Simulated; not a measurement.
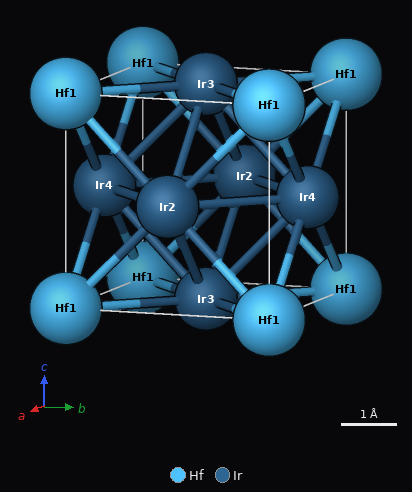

Figure 1. The structure as given in the input (ball-and-stick view of the cell of the calculation, seen slightly off an axis; atoms are numbered from 1 in the order of the input). An atom can appear more than once, as a periodic image. Near neighbours in the periodic cell (some may lie outside the picture): Hf has 12 Ir at 2.81 Å; Ir has 4 Hf at 2.81 Å and 8 Ir at 2.81 Å.

**HfIr3: single-point calculation**

The run: single-point calculation of HfIr3 (4 atoms in the cell). Method and program: DFT, revPBE, plane waves, PAW, no spin polarisation.

The structure was built on a prototype by a generator; it need not be a known phase. Figures and captions count atoms from 1; the log counts them from 0 in places.

The input:
```yaml
crystal:
  lattice:
    - [3.9677825385, 0.0, 0.0]
    - [0.0, 3.9677825385, 0.0]
    - [0.0, 0.0, 3.9677825385]
  atoms:
    - { symbol: Hf, position: [0.0, 0.0, 0.0] }
    - { symbol: Ir, position: [0.0, 0.5, 0.5] }
    - { symbol: Ir, position: [0.5, 0.5, 0.0] }
    - { symbol: Ir, position: [0.5, 0.0, 0.5] }
basis:
  xc_grid: 2
kpoints:
  mp_grid: { grid: [10, 10, 10] }
hamiltonian:
  xc: revpbe
scf:
  occupations: { method: gaussian, width: 0.1 }
  initial_density: { chi_scale: 0.3 }
output:
  forces: true
  eigenvalues: true
  stress: true
```

Run on 4 threads of Arm Neoverse V1, 24 GiB of memory available, shared host.

Command:
```bash
dft run input.yaml --threads 4 --pin off --max-ram 10240MiB --backend cpu --events-out ev --progress --plain --runs-dir out
```

Log:
```
Engine: dft, aarch64-unknown-linux-gnu
Pseudopotentials: kind: paw
Pseudopotential: Hf, paw, valence charge 26, recommended cutoff 420 eV (normal), Hf.paw
Pseudopotential: Ir, paw, valence charge 17, recommended cutoff 420 eV (normal), Ir.paw
Functional definition: revPBE
  parameter kappa = 1.245
  parameter beta = 0.06672455060314922
  exchange = pbe_x(kappa = kappa, mu = beta*pi^2/3)
  correlation = pbe_c(beta = beta)
Crystal: 4 atoms, lattice volume = 62.466 Å³
Basis set: ecut = 420 eV, 1213 PW (Γ), exchange–correlation on 54×54×54 points (8 copies of the dense FFT grid, shifted against one another)
Bands: 47, of which v1, the nominal top of the filled ones, is band 39 counted from 1 (38 counted from 0)
Symmetry: 48 space group operations
Space group: Pm-3m (ITA 221), of the structure as read, at distance tolerance 4.0e-5 Å
k-points: 56 of 1000
Non-local potential: Hf, projectors of the file, l = 0: 3, l = 1: 2, l = 2: 2, l = 3: 3
Non-local potential: Ir, projectors of the file, l = 0: 3, l = 1: 2, l = 2: 2, l = 3: 1
PAW form: soft (Blöchl's): semilocal exchange-correlation on the pseudo side does not see the compensation charge
PAW frozen core: Hf, regenerated for the run's functional, and the local potential with it (the file was generated under x = pbe(κ = 0.804, μ = 0.2195149727645171), c = pbe(β = 0.06672455060314922))
PAW frozen core: Ir, regenerated for the run's functional, and the local potential with it (the file was generated under x = pbe(κ = 0.804, μ = 0.2195149727645171), c = pbe(β = 0.06672455060314922))
PAW one-centre angular grid: Hf, 590 points (default); XC on 64 Gauss nodes
PAW one-centre angular grid: Ir, 590 points (default); XC on 64 Gauss nodes
Initial density: superposition of atomic densities (chi_scale 0.3, normalization cell, long waves kept (reshape's long-wave potential 0.00 eV rms))
Initial wavefunctions: pseudopotential atomic-orbital guess
Functional: x = revpbe(κ = 1.245, μ = 0.2195149727645171), c = pbe(β = 0.06672455060314922)
SCF iter   1: F=—  HF=-51641.654374 eV  |F-HF|=—  |Δ(HF+E_count)|=         —  Δρ=5.48e-1  dr2=4.51e2  ethr=3.10e-3  ⟨swp⟩=5.9  Hψ=8941  notcnv=0
preconditioner: auto → Kerker (q_TF=auto, 2.825 Å⁻¹)  [metal: Δε(μ)=0.065 eV  Ē_g=15.419 eV  σ=0.100 eV  W_gap=0.33  n_scr=26 (ndim 8)  ℏωp=31.5 eV  f_vac=0.000  D(μ)=2.22/eV (n_scr^D=18)]
SCF iter   2: F=—  HF=-51576.910461 eV  |F-HF|=—  |Δ(HF+E_count)|=    6.47e1  Δρ=1.40e-1  dr2=3.23e1  ethr=3.10e-3  ⟨swp⟩=3.9  Hψ=7463  notcnv=0  defer=118
SCF iter   3: F=—  HF=-51569.904213 eV  |F-HF|=—  |Δ(HF+E_count)|=    7.01e0  Δρ=7.38e-2  dr2=6.82e0  ethr=3.10e-3  ⟨swp⟩=4.2  Hψ=7314  notcnv=0  defer=126
SCF iter   4: F=—  HF=-51567.740582 eV  |F-HF|=—  |Δ(HF+E_count)|=    2.16e0  Δρ=3.33e-2  dr2=1.08e0  ethr=3.10e-3  ⟨swp⟩=3.9  Hψ=6332  notcnv=0  defer=128
SCF iter   5: F=—  HF=-51567.944069 eV  |F-HF|=—  |Δ(HF+E_count)|=   2.03e-1  Δρ=1.53e-2  dr2=1.35e-1  ethr=1.40e-3  ⟨swp⟩=3.0  Hψ=5147  notcnv=0  defer=128
SCF iter   6: F=—  HF=-51567.910622 eV  |F-HF|=—  |Δ(HF+E_count)|=   3.34e-2  Δρ=7.11e-3  dr2=3.37e-2  ethr=1.75e-4  ⟨swp⟩=2.1  Hψ=3511  notcnv=0  defer=126
SCF iter   7: F=—  HF=-51567.899670 eV  |F-HF|=—  |Δ(HF+E_count)|=   1.10e-2  Δρ=2.10e-3  dr2=2.96e-3  ethr=4.37e-5  ⟨swp⟩=2.0  Hψ=4414  notcnv=0  defer=126
SCF iter   8: F=—  HF=-51567.898347 eV  |F-HF|=—  |Δ(HF+E_count)|=   1.32e-3  Δρ=3.17e-4  dr2=7.61e-5  ethr=3.84e-6  ⟨swp⟩=2.0  Hψ=4483  notcnv=0  defer=126
SCF iter   9: F=—  HF=-51567.898405 eV  |F-HF|=—  |Δ(HF+E_count)|=   5.78e-5  Δρ=6.29e-5  dr2=3.02e-6  ethr=9.88e-8  ⟨swp⟩=2.0  Hψ=4518  notcnv=0  defer=126
SCF iter  10: F=—  HF=-51567.898404 eV  |F-HF|=—  |Δ(HF+E_count)|=   2.55e-7  Δρ=1.63e-5  dr2=2.87e-7  ethr=3.92e-9  ⟨swp⟩=2.8  Hψ=4267  notcnv=0  defer=126
SCF iter  11: F=-51567.898404 eV  HF=-51567.898404 eV  |F-HF|=5.31e-9  |Δ(HF+E_count)|=   4.56e-8  Δρ=3.13e-6  dr2=7.81e-9  ethr=1.30e-10  ⟨swp⟩=10.5  Hψ=11270  notcnv=0
SCF 1 converged in 11 iterations: F = -51567.898404 eV  dr2 = 7.81e-9
  greatest PAW one-centre occupation: 1.000 electrons in one spin orbital (limit 2), on the Ir atom at site 1 (counted from 0), in its partial waves of l = 0
```

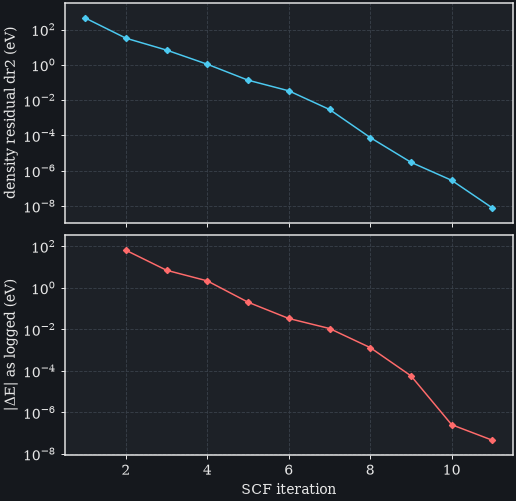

Figure 2. Convergence of the self-consistent field: density residual dr2 and size of the energy change against the SCF iteration. The residual falls at every step.

```
SCF converged after 11 iterations
Free energy (F): -51567.898404 eV
Harris-Foulkes:  -51567.898404 eV  (|F-HF|=5.31e-9)
Internal energy: -51567.883547 eV  (E = F + TS)
E sigma→0 (E₀):  -51567.890976 eV
Entropy (-TS):   -0.014857 eV (-3.714 meV/atom)
Fermi energy:    23.977215 eV
--- Per-component energies (eV) ---
  E_band       = -137.712714
  E_kinetic    = 2293.313533
  E_local      = -8058.931870  (includes V_loc(G=0)·N_el)
  E_nonlocal   = -1028.214683
  E_hartree    = 3548.125916
  E_xc         = -1106.298503
  E_vxc        = -1168.186020  (∫ρ·V_xc dr)
  E_paw        = -34635.456953  (= ΣΔE_a)
  E_vpaw       = 728.049032  (= ΣTr[D̂ρ^β])
  E_aug_tail   = 0.000223  (compensation charges beyond the density's cutoff)
  E_ewald      = -12580.219458
  E_core_change = -0.201752  (= ΣΔE_core)
  E_smearing   = -0.014857  (= −TS)
  E_closure    = -0.000000  (closes the sum)
  Σ components = -51567.898404   (vs F -51567.898404, Δ=0.00e0)
--- Forces (eV/Å), atoms counted from 1 ---
  atom   1  Hf    -0.00000000    -0.00000000    -0.00000000
  atom   2  Ir     0.00000000    -0.00000000    -0.00000000
  atom   3  Ir     0.00000000     0.00000000     0.00000000
  atom   4  Ir     0.00000000    -0.00000000    -0.00000000
  max |Σ_I F_I| component: 2.13e-28 eV/Å
--- Stress (GPa, compression-positive) ---
        2.884409       0.000000       0.000000
        0.000000       2.884409       0.000000
        0.000000       0.000000       2.884409
  P = ⅓ Tr σ = 2.8844 GPa (28.844 kbar)
--- Band table (eV; the first three rows and the last of 56) ---
  k-point 0: bands = ["-67.8798", "-67.8383", "-67.8383", "-37.2795", "-24.9548", "-24.9548", "-24.9548", "-24.6999", "-24.6999", "-24.6999", "-24.5779", "-24.5779", "-24.5779", "-5.9864", "-5.9864", "-5.9864", "12.8006", "12.8006", "12.8006", "12.8053", "12.8053", "12.8053", "12.8104", "14.6815", "17.8606", "17.8821", "17.8821", "18.4782", "18.4782", "18.4782", "21.8123", "21.8123", "21.8123", "23.9773", "23.9773", "25.2464", "25.8093", "25.8093", "25.8093", "26.8146", "26.8146", "26.8146", "28.6407", "28.6407", "30.5329", "30.5329", "30.5329"]
  k-point 1: bands = ["-67.8789", "-67.8392", "-67.8383", "-37.2795", "-24.9496", "-24.9496", "-24.9459", "-24.7014", "-24.7014", "-24.7004", "-24.5874", "-24.5817", "-24.5817", "-5.9944", "-5.9879", "-5.9879", "12.7992", "12.8001", "12.8001", "12.8036", "12.8052", "12.8052", "12.8097", "14.8264", "17.9314", "17.9754", "17.9993", "18.5355", "18.5724", "18.5724", "21.7145", "21.8740", "21.8740", "23.8523", "23.9941", "25.0682", "25.0682", "25.1064", "25.8098", "26.0929", "27.2523", "27.2523", "28.5429", "28.7197", "30.5055", "30.5522", "30.5522"]
  k-point 2: bands = ["-67.8763", "-67.8418", "-67.8383", "-37.2796", "-24.9350", "-24.9350", "-24.9201", "-24.7064", "-24.7064", "-24.7016", "-24.6149", "-24.5916", "-24.5916", "-6.0152", "-5.9918", "-5.9918", "12.7957", "12.7990", "12.7990", "12.7993", "12.8050", "12.8050", "12.8077", "15.2497", "18.0858", "18.2640", "18.3373", "18.7023", "18.8519", "18.8519", "21.4436", "22.0388", "22.0388", "23.4967", "23.9684", "23.9684", "24.0219", "24.7044", "24.7083", "25.8110", "27.2848", "27.2848", "28.2788", "28.4797", "30.4409", "31.0194", "31.0194"]
  k-point 55: bands = ["-67.8520", "-67.8520", "-67.8520", "-37.2773", "-25.0931", "-24.8994", "-24.8994", "-24.8994", "-24.6161", "-24.6161", "-24.5694", "-24.5694", "-24.5694", "-6.0166", "-6.0166", "-6.0166", "12.8004", "12.8004", "12.8004", "12.8046", "12.8046", "12.8046", "12.8063", "17.5841", "17.5841", "17.5841", "18.0635", "21.0038", "21.0038", "21.0038", "21.7502", "21.7502", "21.7502", "22.3857", "22.3857", "23.9103", "24.7509", "24.7509", "24.7509", "25.2970", "25.2970", "25.2970", "27.7890", "27.7890", "27.7890", "29.5750", "29.5750"]
```

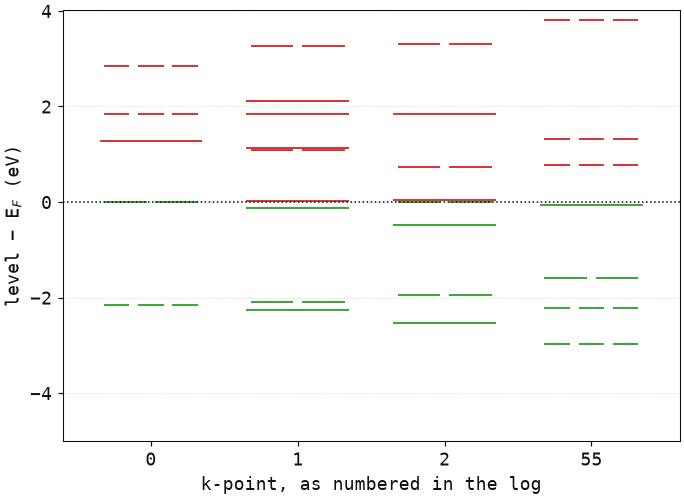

Figure 3. Kohn–Sham levels near the Fermi level (dotted) at the few k-points that the log prints; levels within 0.02 eV of each other stand side by side. The system is metallic on the full mesh.

Results in brief:

```json
{"quantity": "outcome", "value": "converged"}
{"quantity": "space group (tolerance 0.01 Å)", "value": "Pm-3m (221)"}
{"quantity": "electrons treated", "value": "77"}
{"quantity": "free energy", "value": "−51567.8984 eV"}
{"quantity": "Fermi energy", "value": "23.977 eV"}
{"quantity": "gap on the k-point mesh", "value": "none (metallic)"}
{"quantity": "pressure", "value": "2.88 GPa"}
{"quantity": "largest force (length of the vector)", "value": "under 0.001 eV/Å"}
{"quantity": "wall time", "value": "4.2 s (CPU time 16 s)"}
{"quantity": "peak memory", "value": "0.44 GiB"}
```

Settings chosen away from the usual ones: hamiltonian.xc set to revpbe (from pbe); basis.xc_grid set to 2; scf.initial_density.chi_scale set to 0.3; basis.ecutwfc removed. Spin–orbit coupling is left out, which matters for Hf and Ir.
